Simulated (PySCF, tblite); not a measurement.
# C₅H₈BClS: geometry, infrared bands and NMR shifts

What infrared bands and NMR shifts should C₅H₈BClS (`C#C[C@@H](BCl)SCC`) show?

Programs: tblite 0.8.0 and PySCF 2.14.0, with density-fitted response routines of our own. Each step states its level of theory. These are calculated values for one molecule in the gas phase, unless marked as measured. Atoms count from 0, in the outputs and in this text.

### 1 The starting structure

16 atoms, charge 0, multiplicity 1; geometry from: force field or distance geometry start.

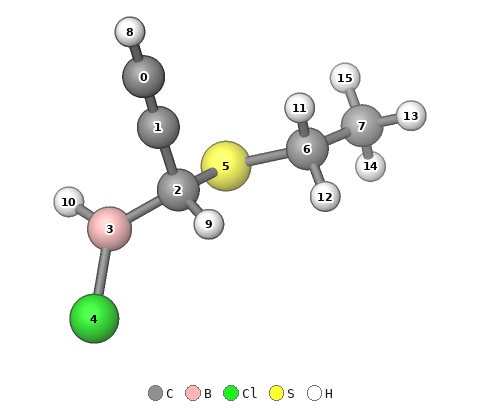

The starting geometry (carbon grey, boron pink, chlorine green, sulfur yellow, hydrogen white), atoms numbered; sticks join atoms by distance.

### 2 Optimising the geometry with GFN2-xTB

The job: settings as JSON, then the geometry in Å.

```
{"job": {"kind": "relax", "xc": "GFN2-xTB", "basis": "xTB"}, "charge": 0, "multiplicity": 1}
C     -2.317200     1.554100     0.857100
C     -1.796900     0.560300     0.439500
C     -1.129900    -0.664300    -0.041500
B     -2.166500    -1.468600    -0.950900
Cl    -2.644000    -3.198900    -0.475600
S      0.307000    -0.222600    -1.063300
C      1.407400     0.182000     0.341600
C      2.773800     0.627600    -0.164400
H     -2.789000     2.432400     1.217700
H     -0.838500    -1.293500     0.820200
H     -2.624500    -0.987800    -1.918500
H      0.957800     0.994400     0.951200
H      1.529900    -0.717500     0.996900
H      3.434100     0.863400     0.686500
H      3.231800    -0.181000    -0.762400
H      2.657000     1.529200    -0.791000
```

The run is started by

```console
OMP_NUM_THREADS=1 python probes_run.py task.json out
```

One launch serves the whole session: the jobs run in the order shown.

Log:

```text
step      E/eV     max force
  0    -646.19190    2.237
  1    -646.34854    1.851
  2    -646.26222    5.323
  3    -646.50213    0.665
  4    -646.51356    0.292
  5    -646.52211    0.258
  6    -646.52546    0.226
  7    -646.52856    0.123
  8    -646.52955    0.086
  9    -646.53025    0.063
 10    -646.53052    0.042
 11    -646.53070    0.032
 12    -646.53083    0.042
 13    -646.53098    0.044
 14    -646.53117    0.039
 15    -646.53139    0.039
 16    -646.53161    0.034
 17    -646.53182    0.042
 18    -646.53207    0.047
 19    -646.53240    0.059
 20    -646.53282    0.057
 21    -646.53330    0.056
 22    -646.53381    0.049
 23    -646.53439    0.065
 24    -646.53497    0.067
 25    -646.53544    0.042
 26    -646.53576    0.041
 27    -646.53603    0.045
 28    -646.53633    0.064
 29    -646.53666    0.061
 30    -646.53701    0.045
 31    -646.53739    0.054
 32    -646.53788    0.062
 33    -646.53849    0.086
 34    -646.53902    0.071
 35    -646.53934    0.031
 36    -646.53951    0.031
 37    -646.53966    0.039
 38    -646.53985    0.049
 39    -646.54005    0.041
 40    -646.54020    0.029
 41    -646.54033    0.029
 42    -646.54048    0.036
 43    -646.54071    0.051
 44    -646.54107    0.056
 45    -646.54156    0.056
 46    -646.54210    0.057
 47    -646.54267    0.060
 48    -646.54318    0.068
 49    -646.54370    0.076
 50    -646.54409    0.059
 51    -646.54449    0.069
 52    -646.54478    0.049
 53    -646.54507    0.045
 54    -646.54522    0.038
 55    -646.54534    0.023
 56    -646.54544    0.026
 57    -646.54553    0.026
 58    -646.54559    0.025
 59    -646.54563    0.017
 60    -646.54565    0.012
 61    -646.54567    0.013
 62    -646.54569    0.012
 63    -646.54570    0.009
```

The steps of the relaxation: (not every step is listed) (the energy doesn't fall at every step)

| step | energy from step 0 (eV) | largest force (eV/Å) |
| --- | --- | --- |
| 0 | 0.0000 | 2.2374 |
| 1 | -0.1566 | 1.8506 |
| 2 | -0.0703 | 5.3233 |
| 3 | -0.3102 | 0.6651 |
| 4 | -0.3217 | 0.2920 |
| 5 | -0.3302 | 0.2577 |
| 6 | -0.3336 | 0.2261 |
| 7 | -0.3367 | 0.1231 |
| 8 | -0.3376 | 0.0859 |
| 13 | -0.3391 | 0.0439 |
| 18 | -0.3402 | 0.0470 |
| 23 | -0.3425 | 0.0654 |
| 28 | -0.3444 | 0.0639 |
| 33 | -0.3466 | 0.0856 |
| 38 | -0.3479 | 0.0492 |
| 43 | -0.3488 | 0.0506 |
| 48 | -0.3513 | 0.0677 |
| 53 | -0.3532 | 0.0446 |
| 58 | -0.3537 | 0.0248 |
| 59 | -0.3537 | 0.0170 |
| 60 | -0.3537 | 0.0117 |
| 61 | -0.3538 | 0.0128 |
| 62 | -0.3538 | 0.0120 |
| 63 | -0.3538 | 0.0092 |

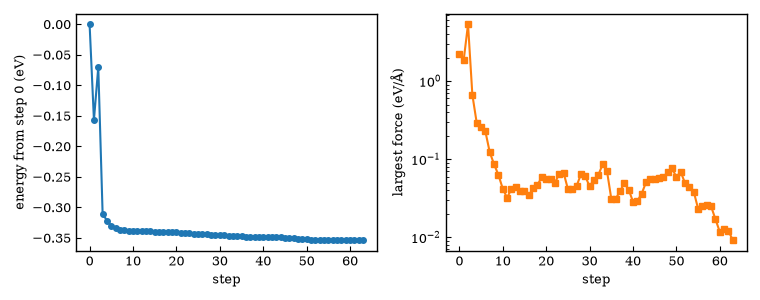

Energy and largest force along the relaxation.

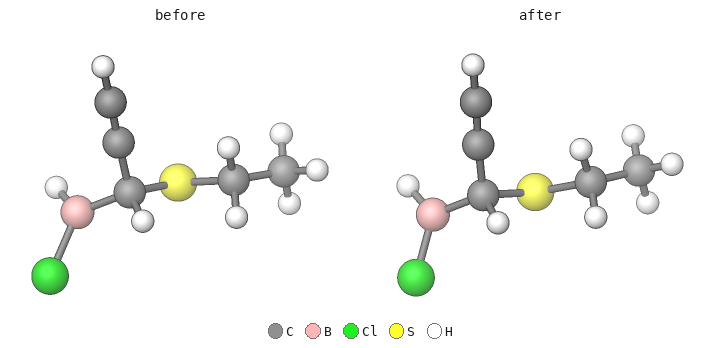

The geometry before (left) and after (right).

Close pairs (by a distance rule), those that changed most:

| bond | before (Å) | after (Å) | change (Å) |
| --- | --- | --- | --- |
| B3–Cl4 | 1.857 | 1.684 | -0.173 |
| C2–S5 | 1.818 | 1.875 | +0.057 |
| C1–C2 | 1.475 | 1.441 | -0.035 |
| C6–H12 | 1.120 | 1.091 | -0.028 |
| C6–H11 | 1.111 | 1.091 | -0.020 |
| C7–H14 | 1.105 | 1.088 | -0.018 |
| C7–H15 | 1.104 | 1.087 | -0.017 |
| C7–H13 | 1.103 | 1.088 | -0.014 |

The end geometry stands in the next job.

### 3 Infrared spectrum with GFN2-xTB

The job: settings as JSON, then the geometry in Å.

```
{"job": {"kind": "ir", "xc": "GFN2-xTB", "basis": "xTB"}, "charge": 0, "multiplicity": 1}
C     -2.119539     1.622461     0.835656
C     -1.748378     0.543084     0.471515
C     -1.242960    -0.729556     0.024133
B     -2.216291    -1.517860    -0.956241
Cl    -2.343550    -3.192713    -0.833842
S      0.317004    -0.438032    -0.974281
C      1.385979     0.153121     0.395532
C      2.701032     0.659520    -0.162736
H     -2.470862     2.555818     1.160297
H     -0.913661    -1.321250     0.884221
H     -2.821624    -0.950086    -1.783556
H      0.839167     0.948272     0.903687
H      1.544304    -0.682474     1.079518
H      3.333567     1.015738     0.647856
H      3.222203    -0.134850    -0.691925
H      2.526010     1.477752    -0.856958
```

Log:

```text
mode    cm-1     km/mol
  1      27.0      0.66
  2      43.1      1.96
  3      51.8      0.72
  4     104.9      0.44
  5     143.8      1.55
  6     154.1      1.55
  7     209.2      0.98
  8     217.3      0.46
  9     269.8      4.90
 10     313.8      0.43
 11     399.6      0.34
 12     428.2      2.10
 13     604.8     14.34
 14     641.0     31.31
 15     666.7     41.77
 16     684.1      4.77
 17     728.9     32.19
 18     796.5     12.73
 19     803.8      4.51
 20     922.3     46.22
 21    1015.7     18.74
 22    1022.1      5.20
 23    1024.4     11.96
 24    1055.0     78.31
 25    1087.0      6.63
 26    1112.9     80.44
 27    1223.0     23.97
 28    1226.7     34.28
 29    1255.0     29.31
 30    1405.1      7.42
 31    1451.4      1.11
 32    1483.1      6.32
 33    1494.7      2.61
 34    2273.4     13.48
 35    2629.4     59.82
 36    2917.8     21.86
 37    2961.4     17.47
 38    2977.1      5.93
 39    3027.1     30.93
 40    3041.5     19.77
 41    3046.7     12.18
 42    3397.3      7.58
```

Which atoms move in the most intense modes:

| cm⁻¹ | km/mol | atoms |
| --- | --- | --- |
| 641 | 31.3 | H8 82 %, C0 11 % |
| 667 | 41.8 | H8 42 %, H10 24 %, B3 16 % |
| 729 | 32.2 | C2 31 %, H10 27 %, B3 18 %, H8 11 % |
| 922 | 46.2 | C2 46 %, B3 30 % |
| 1055 | 78.3 | H9 42 %, B3 20 %, C2 15 %, H10 14 % |
| 1113 | 80.4 | H9 63 %, H10 11 % |
| 1227 | 34.3 | H9 37 %, C2 16 %, H11 12 %, H12 11 % |
| 2629 | 59.8 | H10 92 % |

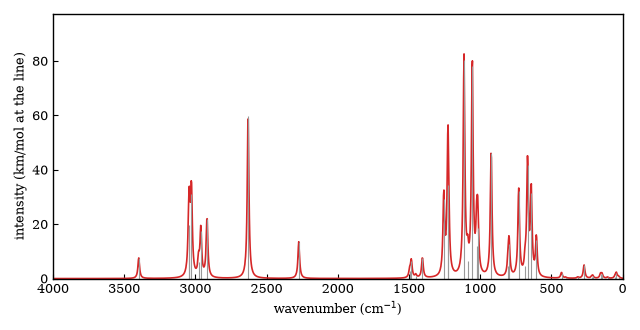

The infrared spectrum from these modes, unscaled. Lines are broadened to a width of 14 cm⁻¹ (Lorentzian).

### 4 Shielding tensors: PBE0/pcSseg-1

The job, as its differences from that of step 3:

```diff
@@ -1,2 +1,2 @@
-{"job": {"kind": "ir", "xc": "GFN2-xTB", "basis": "xTB"}, "charge": 0, "multiplicity": 1}
+{"job": {"kind": "nmr", "xc": "PBE0", "basis": "pcSseg-1"}, "charge": 0, "multiplicity": 1}
 C     -2.119539     1.622461     0.835656
```

Method: GIAO PBE0/pcSseg-1 NMR shielding, non-relativistic, gas phase.

Log:

```text
coarse grid: 14728 points
cycle   1  E = -1077.8201845303  dE =  8.946e-01  |g| = 3.967e-01  |ddm| = 3.807e+00
cycle   2  E = -1077.8225017385  dE = -2.317e-03  |g| = 3.940e-01  |ddm| = 9.882e-01
cycle   3  E = -1077.8591509512  dE = -3.665e-02  |g| = 1.137e-01  |ddm| = 4.859e-01
cycle   4  E = -1077.8619223957  dE = -2.771e-03  |g| = 5.379e-02  |ddm| = 1.500e-01
cycle   5  E = -1077.8625947851  dE = -6.724e-04  |g| = 1.285e-02  |ddm| = 4.512e-02
cycle   6  E = -1077.8626343893  dE = -3.960e-05  |g| = 3.295e-03  |ddm| = 1.823e-02
cycle   7  E = -1077.8626370241  dE = -2.635e-06  |g| = 9.537e-04  |ddm| = 4.062e-03
final grid: 133720 points
cycle   8  E = -1077.9109554034  dE = -3.891e-05  |g| = 8.795e-03  |ddm| = 4.199e-02
cycle   9  E = -1077.9109464982  dE =  8.905e-06  |g| = 1.046e-02  |ddm| = 1.950e-02
cycle  10  E = -1077.9109742591  dE = -2.776e-05  |g| = 1.226e-03  |ddm| = 1.206e-02
cycle  11  E = -1077.9109745266  dE = -2.676e-07  |g| = 5.981e-04  |ddm| = 1.599e-03
cycle  12  E = -1077.9109746116  dE = -8.492e-08  |g| = 1.393e-04  |ddm| = 5.263e-04
cycle  13  E = -1077.9109746163  dE = -4.762e-09  |g| = 3.028e-05  |ddm| = 1.543e-04
cycle  14  E = -1077.9109746165  dE = -2.085e-10  |g| = 7.892e-06  |ddm| = 3.123e-05
converged SCF energy = -1077.9109746165

GIAO shielding tensors (ppm)
atom      isotropic    diamagn.    paramagn.     s11        s22        s33       span
  0 C      107.808     257.727    -149.919     37.496     45.075    240.854    203.358
  1 C      100.405     262.806    -162.401     -4.159      8.830    296.544    300.703
  2 C      146.920     253.527    -106.607    126.170    156.022    158.568     32.398
  3 B       33.419     188.705    -155.286    -10.597      3.195    107.659    118.256
  4 Cl     641.648    1146.896    -505.248    318.462    576.507   1029.975    711.513
  5 S      426.559    1058.430    -631.871    218.545    377.255    683.878    465.333
  6 C      150.758     252.776    -102.017    122.603    157.722    171.950     49.348
  7 C      172.747     245.770     -73.023    160.970    168.317    188.955     27.984
  8 H       29.833      34.240      -4.407     24.578     25.136     39.784     15.207
  9 H       28.468      32.319      -3.851     25.288     27.286     32.831      7.543
 10 H       25.121      27.053      -1.932     23.394     24.542     27.429      4.035
 11 H       28.321      32.955      -4.634     22.462     29.910     32.590     10.128
 12 H       28.965      32.412      -3.447     23.430     28.480     34.984     11.554
 13 H       30.142      27.508       2.634     25.268     27.100     38.057     12.789
 14 H       30.387      28.669       1.718     25.501     28.752     36.909     11.409
 15 H       30.436      29.233       1.203     25.652     29.015     36.640     10.988
```

Wall time 46 s (1 thread of Arm Neoverse V1, shared host); peak memory 0.84 GiB.

Shifts follow as δ = σ(reference) − σ, with reference shieldings (ppm) from runs at the same level and on the same kind of geometry: ¹H TMS 31.72, ¹³C TMS 186.9, ¹¹B BF3·OEt2 100.1, ³³S CS2 504, ³⁵Cl HCl 950. The references are single molecules in the gas phase. Atoms listed in one row are averaged.

| atoms | environment | σ (ppm) | δ (ppm) | δ scaled to CDCl3 |
| --- | --- | --- | --- | --- |
| C1 | alkyne carbon | 100.4 | 86.5 | 82.5 |
| C0 | terminal alkyne carbon | 107.8 | 79.1 | 75.3 |
| C2 | propargylic sp3 CH bonded to B and S | 146.9 | 40.0 | 32.7 |
| C6 | sp3 CH2 bonded to S | 150.8 | 36.2 | 29.0 |
| C7 | methyl carbon | 172.7 | 14.2 | 11.9 |
| H10 | hydrogen on a boron bonded to C, Cl | 25.12 | 6.60 | – |
| H11 | hydrogen on an sp3 CH2 bonded to S | 28.32 | 3.40 | 3.31 |
| H9 | hydrogen on a propargylic sp3 CH bonded to B and S | 28.47 | 3.25 | 3.17 |
| H12 | hydrogen on an sp3 CH2 bonded to S | 28.96 | 2.75 | 2.70 |
| H8 | hydrogen on a terminal alkyne carbon | 29.83 | 1.88 | 1.88 |
| H13, H14, H15 | hydrogen on a methyl carbon | 30.32 | 1.40 | 1.42 |
| B3 | boron bonded to C, Cl, H | 33.4 | 66.6 | – |
| Cl4 | chlorine bonded to B | 642 | 308 | – |
| S5 | sulfide sulfur | 427 | 77 | – |

The scaled column applies a straight-line fit of computed shieldings to shifts measured in CDCl3, with any fitted terms for Cl, Br or S neighbours (root-mean-square error 0.16 ppm for H, 1.9 ppm for C).

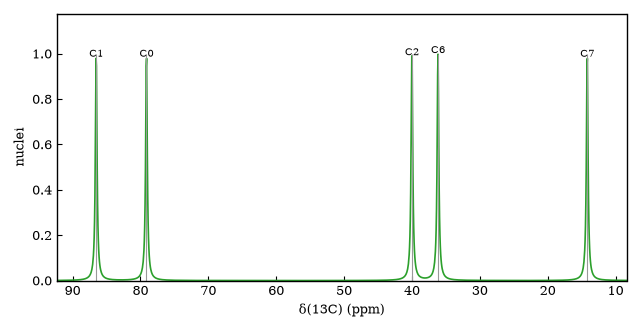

¹³C lines at the computed shifts, without couplings. Lines are broadened to a width of 0.29 ppm (Lorentzian).

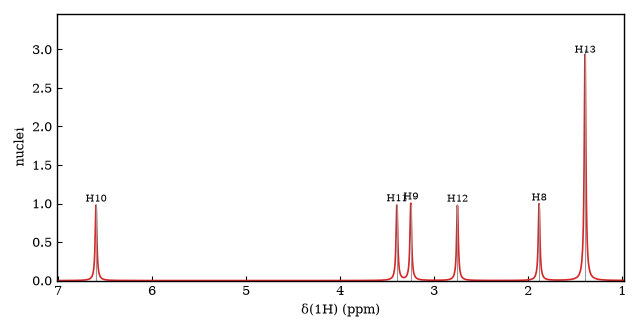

¹H lines at the computed shifts, without couplings. Lines are broadened to a width of 0.02 ppm (Lorentzian).

The run also stored atomic charges by several schemes (e):

| atoms | Mulliken | IAO | Hirshfeld | ESP fit |
| --- | --- | --- | --- | --- |
| C0 | -0.36 | -0.25 | -0.11 | -0.49 |
| C1 | 0.34 | -0.02 | -0.05 | 0.12 |
| C2 | -0.61 | -0.33 | -0.09 | -0.27 |
| B3 | 0.40 | 0.11 | 0.15 | 0.34 |
| Cl4 | -0.15 | 0.00 | -0.02 | -0.12 |
| S5 | 0.01 | 0.07 | 0.01 | -0.22 |
| C6 | -0.37 | -0.32 | -0.07 | 0.06 |
| C7 | -0.27 | -0.42 | -0.12 | -0.31 |

IAO charges:

C0 -0.25; C1 -0.02; C2 -0.33; B3 0.11; Cl4 0.00; S5 0.07; C6 -0.32; C7 -0.42; H8 0.20; H9 0.17; H10 0.03; H11 0.15; H12 0.14; H13 0.15; H14 0.15; H15 0.15

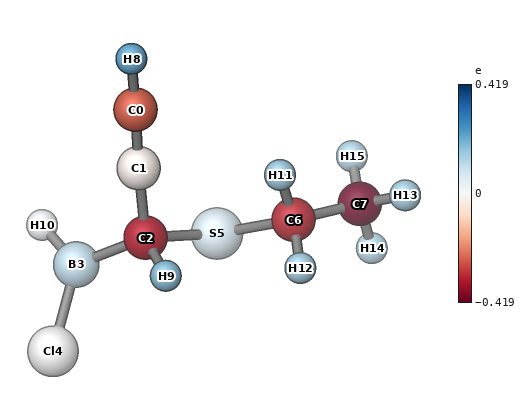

IAO charges, as colours on the atoms.

Mayer bond orders: C0–C1 2.51, C1–C2 0.94, C2–B3 0.90, B3–Cl4 1.23, C2–S5 1.04, S5–C6 0.97, C6–C7 1.06.

Orbitals, density, ELF and potential are computed afterwards from the orbital file.

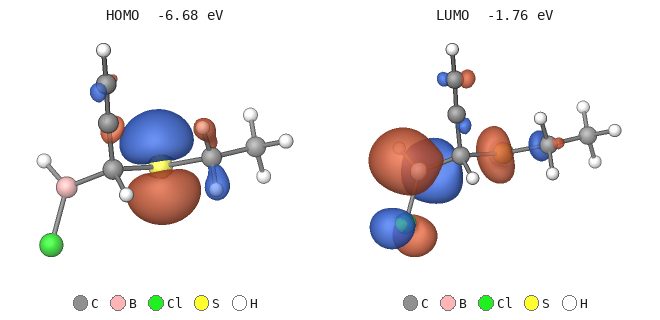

Frontier orbitals at PBE0/pcSseg-1; each surface holds 70 % of the orbital's density, blue and red mark the sign.

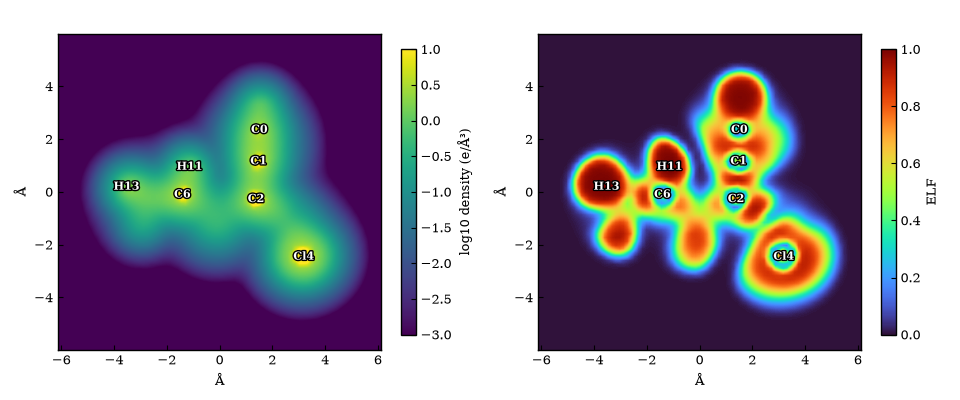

Density (left) and ELF (right) in a plane through or near 7 of the atoms.

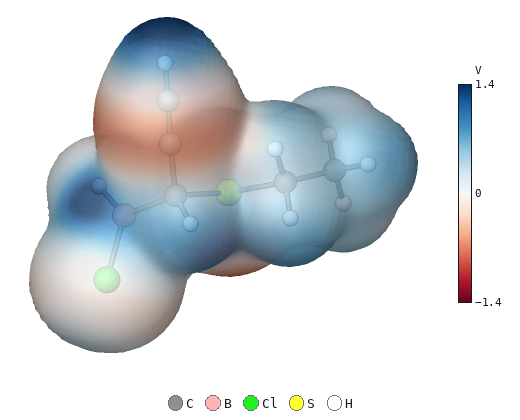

Electrostatic potential on the surface of density 0.002 e/bohr³; red is low, blue high. It runs from -1.02 V near S5 to 1.40 V near H8.

### 5 Outcome

```
                                                              quantity                                   value
                             strongest single infrared mode (GFN2-xTB)                    1113 cm⁻¹, 80 km/mol
                                          zero-point energy (GFN2-xTB)                           72.0 kcal/mol
                                ¹³C shifts against TMS (PBE0/pcSseg-1)        86.5, 79.1, 40.0, 36.2, 14.2 ppm
¹H shifts against TMS (PBE0/pcSseg-1, means over atoms taken as alike)  6.60, 3.40, 3.25, 2.75, 1.88, 1.40 ppm
                           ¹¹B shifts against BF3·OEt2 (PBE0/pcSseg-1)                                66.6 ppm
                               ³⁵Cl shifts against HCl (PBE0/pcSseg-1)                                 308 ppm
                                ³³S shifts against CS2 (PBE0/pcSseg-1)                                  77 ppm
                                 surface potential, least and greatest                      -1.02 V and 1.40 V
```

**Reading.** The optimisation took 63 steps and gained 0.354 eV; among the close pairs (by a distance rule), B3–Cl4 changed most, from 1.857 to 1.684 Å. No mode is imaginary among the 42: a minimum at this level. The strongest single mode, at 1113 cm⁻¹, moves mainly H9. GFN2-xTB is a fitted tight-binding method: band positions and strengths are rough. Its intensities can rank the bands wrongly. At PBE0/pcSseg-1: The largest span, 712 ppm, is at Cl4, where the paramagnetic term is -505 ppm. By nearest atom (PBE0/pcSseg-1), the HOMO sits on S5 79 % and the LUMO on B3 50 %; Cl4 14 %.
